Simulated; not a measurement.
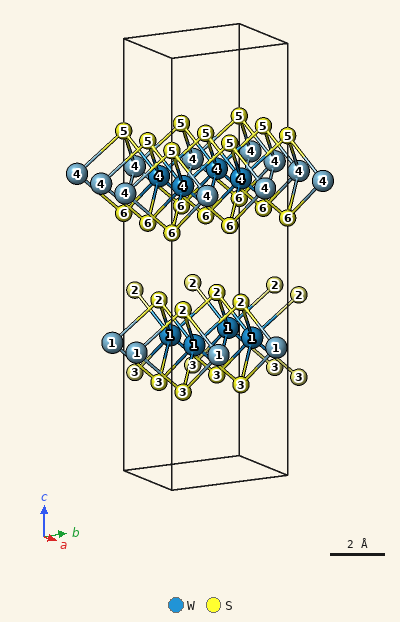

*The structure as given in the input (ball-and-stick view of the 2 × 2 repeat of the cell, with the vacuum cut short, seen slightly off an axis; neighbours outside the cell are drawn fainter; atoms are numbered from 1 in the order of the input).*

Near neighbours in the crystal (not all of them lie inside the picture): W has 6 S at 2.41 Å; S has 3 W at 2.41 Å.

## Single-point calculation, with input and output: WS₂ (part 1 of 2)

The run: single-point calculation of WS₂ (slab, 6 atoms in the cell). Method and program: independent-particle optics of PBE with spin-orbit coupling bands, plane waves, PAW.

The geometry comes from this level: r2scan-rvv10. Figures and captions count atoms from 1; the log counts them from 0 in places.

## Input file
```yaml
crystal:
  lattice:
    - [3.1705402945, 0.0, 0.0]
    - [-1.5852701472, 2.7457684387, 0.0]
    - [0.0, 0.0, 43.9001414432]
  atoms:
    - { symbol: W, position: [0.3333333333, 0.6666666667, 0.2476697909] }
    - { symbol: S, position: [0.6666666667, 0.3333333333, 0.2832463082] }
    - { symbol: S, position: [0.6666666667, 0.3333333333, 0.2120821935] }
    - { symbol: W, position: [0.6666666667, 0.3333333333, 0.3901476353] }
    - { symbol: S, position: [0.0, 0.0, 0.4257287168] }
    - { symbol: S, position: [0.0, 0.0, 0.3545588258] }
  periodic: [true, true, false]
kpoints:
  mp_grid: { grid: [6, 6, 1] }
hamiltonian:
  xc: pbe
scf:
  occupations: { method: fixed }
  n_extra_bands: 40
magnetization:
  noncollinear: true
  spin_orbit: true
output:
  optics: { e_range: [0, 13], de: 0.05, sigma: 0.1, bands: scf }
  write_density: true
  write_potential: true
  elf: true
  volumetric_format: npy
```

Launch command:
```bash
dft run input.yaml --threads 4 --pin off --max-ram 5529MiB --backend cpu --events-out ev --progress --plain --runs-dir out
```

## Log
```
scf.n_extra_bands = 40 over 52 filled bands (N_el = 52.0): the run solves 92 bands
Engine: dft, aarch64-unknown-linux-gnu
Pseudopotentials: kind: paw_fr
Pseudopotential: W, paw_fr, valence charge 14, recommended cutoff 420 eV (normal), W.paw#standard-fr
Pseudopotential: S, paw_fr, valence charge 6, recommended cutoff 420 eV (normal), S.paw#standard-fr
Functional definition: PBE
  parameter kappa = 0.804
  parameter beta = 0.06672455060314922
  exchange = pbe_x(kappa = kappa, mu = beta*pi^2/3)
  correlation = pbe_c(beta = beta)
non-collinear run that drives no moment, with spin-orbit: no starting moment large enough to seed its density (crystal.atoms[].spin), no starting occupations that ask for one, no magnetisation constraint and no magnetic field, so the semilocal B_xc is pinned to zero
Crystal: 6 atoms, lattice volume = 382.176 Å³
Basis set: ecut = 420 eV, 7431 PW (Γ)
Bands: 92, of which v1, the nominal top of the filled ones, is band 52 counted from 1 (51 counted from 0)
Symmetry: 6 space group operations + 6 with time reversal
Magnetic group: BNS 156.50 (UNI 1280), of the structure as read, at distance tolerance 7.3e-5 Å
k-points: 7 of 36 (time reversal used)
Projection manifold: j_resolved (fully-relativistic pseudo-atomic orbitals)
Non-local potential: W, projectors of the file, l = 0: 3, l = 1: 4, l = 2: 4, l = 3: 2
Non-local potential: S, projectors of the file, l = 0: 2, l = 1: 4, l = 2: 4
PAW form: soft (Blöchl's): semilocal exchange-correlation on the pseudo side does not see the compensation charge
PAW one-centre angular grid: W, 590 points (default); XC on 64 Gauss nodes
PAW one-centre angular grid: S, 110 points (default); XC on 64 Gauss nodes
Initial density: superposition of atomic densities (neutral atoms: chi_scale 0, normalization atom)
Initial wavefunctions: pseudopotential atomic-orbital guess
Functional: x = pbe(κ = 0.804, μ = 0.2195149727645171), c = pbe(β = 0.06672455060314922)
SCF iter   1: F=—  HF=-24432.800849 eV  |F-HF|=—  |Δ(HF+E_count)|=         —  Δρ=2.48e-2  dr2=2.57e0  dr2_m=0.00e0 (ungated)  ethr=3.10e-3  |M|=0.00e0 ∫|m|=0.00e0 μB  |m|>n=0.0e0 m-floor=0.0e0 τ_xc=0.0e0  β_m=0.30  ⟨swp⟩=7.4  Hψ=3255  notcnv=0  defer=248
preconditioner: auto → Resta (q_TF=auto, 1.957 Å⁻¹)  ε∞=1.7  [insulator: Δε(μ)=1.321 eV  Ē_g=13.341 eV  n_scr=26 (ndim 8)  ℏωp=11.4 eV  f_vac=0.699  ε∞_Penn≈1.7  vacuum switching on, ρ_ref=1.3e-2 e/Å³]
spin=Noncollinear: Resta preconditioning applied to the charge; magnetization (m_x, m_y, m_z) channels mix plain (no charge-response kernel on spin).
SCF iter   2: F=—  HF=-24432.203065 eV  |F-HF|=—  |Δ(HF+E_count)|=   5.98e-1  Δρ=1.43e-2  dr2=7.85e-1  dr2_m=0.00e0 (ungated)  ethr=3.10e-3  |M|=0.00e0 ∫|m|=0.00e0 μB  |m|>n=0.0e0 m-floor=0.0e0 τ_xc=0.0e0  β_m=0.44  ⟨swp⟩=3.4  Hψ=1036  notcnv=0  defer=248
SCF iter   3: F=—  HF=-24432.057685 eV  |F-HF|=—  |Δ(HF+E_count)|=   1.45e-1  Δρ=6.87e-3  dr2=2.59e-1  dr2_m=0.00e0 (ungated)  ethr=1.51e-3  |M|=0.00e0 ∫|m|=0.00e0 μB  |m|>n=0.0e0 m-floor=0.0e0 τ_xc=0.0e0  β_m=0.40  ⟨swp⟩=3.9  Hψ=951  notcnv=0  defer=248
SCF iter   4: F=—  HF=-24432.031660 eV  |F-HF|=—  |Δ(HF+E_count)|=   2.60e-2  Δρ=3.37e-3  dr2=2.65e-2  dr2_m=0.00e0 (ungated)  ethr=4.98e-4  |M|=0.00e0 ∫|m|=0.00e0 μB  |m|>n=0.0e0 m-floor=0.0e0 τ_xc=0.0e0  β_m=0.59  ⟨swp⟩=3.4  Hψ=920  notcnv=0  defer=252
SCF iter   5: F=—  HF=-24432.033206 eV  |F-HF|=—  |Δ(HF+E_count)|=   1.55e-3  Δρ=8.89e-4  dr2=2.85e-2  dr2_m=0.00e0 (ungated)  ethr=5.10e-5  |M|=0.00e0 ∫|m|=0.00e0 μB  |m|>n=0.0e0 m-floor=0.0e0 τ_xc=0.0e0  β_m=0.44  ⟨swp⟩=4.9  Hψ=1218  notcnv=0  defer=252
SCF iter   6: F=—  HF=-24432.030740 eV  |F-HF|=—  |Δ(HF+E_count)|=   2.47e-3  Δρ=4.16e-4  dr2=1.36e-3  dr2_m=0.00e0 (ungated)  ethr=5.10e-5  |M|=0.00e0 ∫|m|=0.00e0 μB  |m|>n=0.0e0 m-floor=0.0e0 τ_xc=0.0e0  β_m=0.42  ⟨swp⟩=4.3  Hψ=659  notcnv=0  defer=252
SCF iter   7: F=—  HF=-24432.030681 eV  |F-HF|=—  |Δ(HF+E_count)|=   5.98e-5  Δρ=1.59e-4  dr2=9.74e-5  dr2_m=0.00e0 (ungated)  ethr=2.62e-6  |M|=0.00e0 ∫|m|=0.00e0 μB  |m|>n=0.0e0 m-floor=0.0e0 τ_xc=0.0e0  β_m=0.64  ⟨swp⟩=4.0  Hψ=999  notcnv=0  defer=252
SCF iter   8: F=—  HF=-24432.030735 eV  |F-HF|=—  |Δ(HF+E_count)|=   5.46e-5  Δρ=7.68e-5  dr2=2.40e-4  dr2_m=0.00e0 (ungated)  ethr=1.87e-7  |M|=0.00e0 ∫|m|=0.00e0 μB  |m|>n=0.0e0 m-floor=0.0e0 τ_xc=0.0e0  β_m=0.64  ⟨swp⟩=3.9  Hψ=1090  notcnv=0  defer=252
SCF iter   9: F=—  HF=-24432.030718 eV  |F-HF|=—  |Δ(HF+E_count)|=   1.67e-5  Δρ=3.71e-5  dr2=2.94e-5  dr2_m=0.00e0 (ungated)  ethr=1.87e-7  |M|=0.00e0 ∫|m|=0.00e0 μB  |m|>n=0.0e0 m-floor=0.0e0 τ_xc=0.0e0  β_m=0.54  ⟨swp⟩=3.0  Hψ=729  notcnv=0  defer=252
SCF iter  10: F=—  HF=-24432.030720 eV  |F-HF|=—  |Δ(HF+E_count)|=   1.16e-6  Δρ=1.48e-5  dr2=2.01e-6  dr2_m=0.00e0 (ungated)  ethr=5.65e-8  |M|=0.00e0 ∫|m|=0.00e0 μB  |m|>n=0.0e0 m-floor=0.0e0 τ_xc=0.0e0  β_m=0.77  ⟨swp⟩=2.9  Hψ=700  notcnv=0  defer=252
SCF iter  11: F=—  HF=-24432.030507 eV  |F-HF|=—  |Δ(HF+E_count)|=   2.12e-4  Δρ=7.73e-6  dr2=7.72e-7  dr2_m=0.00e0 (ungated)  ethr=3.86e-9  |M|=0.00e0 ∫|m|=0.00e0 μB  |m|>n=0.0e0 m-floor=0.0e0 τ_xc=0.0e0  β_m=0.57  ⟨swp⟩=3.3  Hψ=1142  notcnv=0  defer=252
SCF iter  12: F=—  HF=-24432.030507 eV  |F-HF|=—  |Δ(HF+E_count)|=   1.08e-7  Δρ=2.74e-6  dr2=5.67e-8  dr2_m=0.00e0 (ungated)  ethr=1.49e-9  |M|=0.00e0 ∫|m|=0.00e0 μB  |m|>n=0.0e0 m-floor=0.0e0 τ_xc=0.0e0  β_m=0.58  ⟨swp⟩=2.7  Hψ=730  notcnv=0  defer=252
SCF iter  13: F=—  HF=-24432.030507 eV  |F-HF|=—  |Δ(HF+E_count)|=   1.04e-9  Δρ=7.57e-7  dr2=3.46e-9  dr2_m=0.00e0 (ungated)  ethr=1.09e-10  |M|=0.00e0 ∫|m|=0.00e0 μB  |m|>n=0.0e0 m-floor=0.0e0 τ_xc=0.0e0  β_m=0.59  ⟨swp⟩=3.1  Hψ=966  notcnv=0  defer=252
SCF iter  14: F=—  HF=-24432.030507 eV  |F-HF|=—  |Δ(HF+E_count)|=   1.56e-9  Δρ=3.49e-7  dr2=1.71e-9  dr2_m=0.00e0 (ungated)  ethr=6.66e-12  |M|=0.00e0 ∫|m|=0.00e0 μB  |m|>n=0.0e0 m-floor=0.0e0 τ_xc=0.0e0  β_m=0.53  ⟨swp⟩=3.6  Hψ=1028  notcnv=0  defer=252
SCF iter  15: F=—  HF=-24432.030507 eV  |F-HF|=—  |Δ(HF+E_count)|=  1.20e-10  Δρ=2.05e-7  dr2=8.48e-10  dr2_m=0.00e0 (ungated)  ethr=3.28e-12  |M|=0.00e0 ∫|m|=0.00e0 μB  |m|>n=0.0e0 m-floor=0.0e0 τ_xc=0.0e0  β_m=0.47  ⟨swp⟩=2.9  Hψ=651  notcnv=0  defer=252
SCF iter  16: F=—  HF=-24432.030507 eV  |F-HF|=—  |Δ(HF+E_count)|=  1.20e-10  Δρ=1.26e-7  dr2=3.29e-10  dr2_m=0.00e0 (ungated)  ethr=1.63e-12  |M|=0.00e0 ∫|m|=0.00e0 μB  |m|>n=0.0e0 m-floor=0.0e0 τ_xc=0.0e0  β_m=0.73  ⟨swp⟩=2.3  Hψ=562  notcnv=0  defer=252
SCF iter  17: F=—  HF=-24432.030507 eV  |F-HF|=—  |Δ(HF+E_count)|=  6.55e-11  Δρ=4.31e-8  dr2=2.61e-11  dr2_m=0.00e0 (ungated)  ethr=1.00e-12  |M|=0.00e0 ∫|m|=0.00e0 μB  |m|>n=0.0e0 m-floor=0.0e0 τ_xc=0.0e0  β_m=0.53  ⟨swp⟩=3.0  Hψ=785  notcnv=0  defer=252
SCF iter  18: F=—  HF=-24432.030507 eV  |F-HF|=—  |Δ(HF+E_count)|=  8.00e-11  Δρ=2.33e-8  dr2=2.01e-11  dr2_m=0.00e0 (ungated)  ethr=1.00e-12  |M|=0.00e0 ∫|m|=0.00e0 μB  |m|>n=0.0e0 m-floor=0.0e0 τ_xc=0.0e0  β_m=0.40  ⟨swp⟩=38.4  Hψ=8364  notcnv=0
SCF iter  19: F=-24432.030507 eV  HF=-24432.030507 eV  |F-HF|=6.55e-11  |Δ(HF+E_count)|=  1.60e-10  Δρ=1.58e-8  dr2=5.63e-12  dr2_m=0.00e0 (ungated)  ethr=1.00e-12  |M|=0.00e0 ∫|m|=0.00e0 μB  |m|>n=0.0e0 m-floor=0.0e0 τ_xc=0.0e0  ⟨swp⟩=1.3  Hψ=1189  notcnv=0
SCF 1 converged in 19 iterations: F = -24432.030507 eV  dr2 = 5.63e-12
  greatest PAW one-centre occupation: 1.000 electrons in one spin orbital (limit 2), on the W atom at site 3 (counted from 0), in its partial waves of l = 0
```

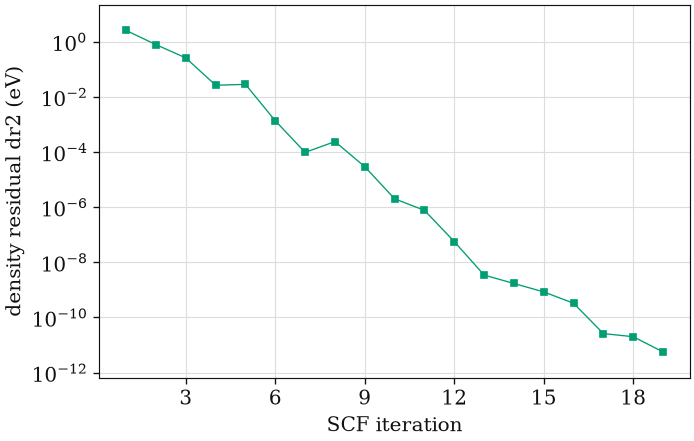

*Convergence of the self-consistent field: density residual dr2 against the SCF iteration.*

The residual comes down, with one marked jump up, by a factor of about 2.5, at step 8.

```
Optics k sum: 0 of 7 k-points
Optics k sum: 1 of 7 k-points
Optics k sum: 2 of 7 k-points
Optics k sum: 3 of 7 k-points
Optics k sum: 4 of 7 k-points
Optics k sum: 5 of 7 k-points
Optics k sum: 6 of 7 k-points
Optics k sum: 7 of 7 k-points
Optics k sum: 0 of 7 k-points
Optics k sum: 1 of 7 k-points
Optics k sum: 2 of 7 k-points
Optics k sum: 3 of 7 k-points
Optics k sum: 4 of 7 k-points
Optics k sum: 5 of 7 k-points
Optics k sum: 6 of 7 k-points
Optics k sum: 7 of 7 k-points
WARN: The output density's exchange-correlation potential varies sharply where the density is thin. Do not read a vacuum level from v_tot or v_xc, or from such a field of the output density. On a cell that repeats whose density bears no net charge and no dipole along the vacuum's axis use v_es (v_loc + v_h of the components); under efield.dipole_correction with no amplitude use v_es + v_field, which holds any external_charges[].barrier, or the levels of the report's work_function block, which leave it out; under a non-zero efield.amplitude the vacuum is tilted and has no level; on a cell that repeats and bears such a dipole with no correction it is tilted too, and efield.dipole_correction with no amplitude gives each side of its ramp a level where efield: is served; in a cell that repeats whose density bears a net charge (total_charge, or a fill off its count) it is curved and has none; of a slab under crystal.periodic whose density bears no net charge use v_es, which has a level on each side, short of where the two are joined; of another it falls or rises all the way out and has none; of a slab beside external_charges read slab_vacuum_level instead, which it has where they leave it neutral. The grid or the basis barely resolves most such structure, and the values can differ between equally converged runs; as a rule a tighter scf.convergence.dr2_threshold does not remove it. Where the density itself ripples (under the LDA too) a higher basis.ecutwfc lessens it. The files hold the spikes' plane waves up to the density's cutoff. Files: v_tot_of_output_density and the like, and their columns of v_z.tsv (output.write_potential); v_xc_of_output_density and the like, and their columns of v_comp_z.tsv (output.write_potential_components). Measured: with its Gaussian average of σ = 0.25 Å subtracted twice, the exchange-correlation potential is over 0.1 eV at 2091 of the grid points where the equally averaged density (valence and model cores) is under 1e-3 e/Å³, and 1.26 eV at the most among them, at an averaged density of 5.6e-4 e/Å³. The input density's (outcome.potential() and, of a run that writes arrays, v_tot and v_xc) is over 0.1 eV, so measured, at 2091 points of its own thin density, 1.26 eV at the most. See output.write_potential in the manual, Limitations
SCF converged after 19 iterations
```

Run time: the run behind this (6 atoms in its input) needed 2.8 min of wall time on 4 threads of Arm Neoverse V1, with a peak memory of 2.4 GiB. The host was shared with other jobs. The program was a development build.
